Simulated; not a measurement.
# Transmission over the surface Brillouin zone: Σ3(111) grain boundary in fcc Al with vacancy (substitutional)

Electrons pass Σ3(111) grain boundary in fcc Al with vacancy (substitutional) along the stacking direction (PBE). Each point is one wave vector in the plane, which is kept on the way through; one spin is counted, at the Fermi level. The mesh has 26 × 26 points. The cell repeats in the plane, so there is one such atom to every 14 Å².

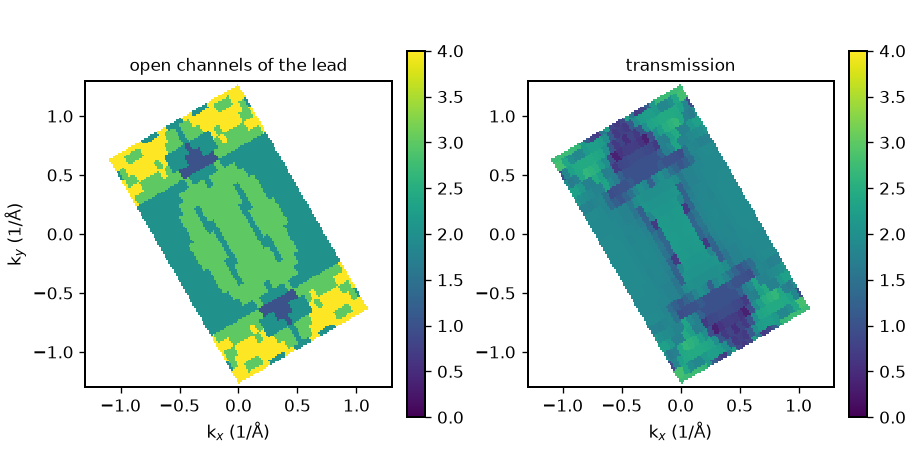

Averaged over the zone the lead offers 2.72 channels a cell and 1.7 pass, 64 %.

Unless a measurement is named, the values are calculated.

The run (SCF and transmission, PBE, Al, 37 atoms, k-mesh 10×10×1, cutoff 420 eV) took 6.5 min on 4 threads of Arm Neoverse V1, shared host.
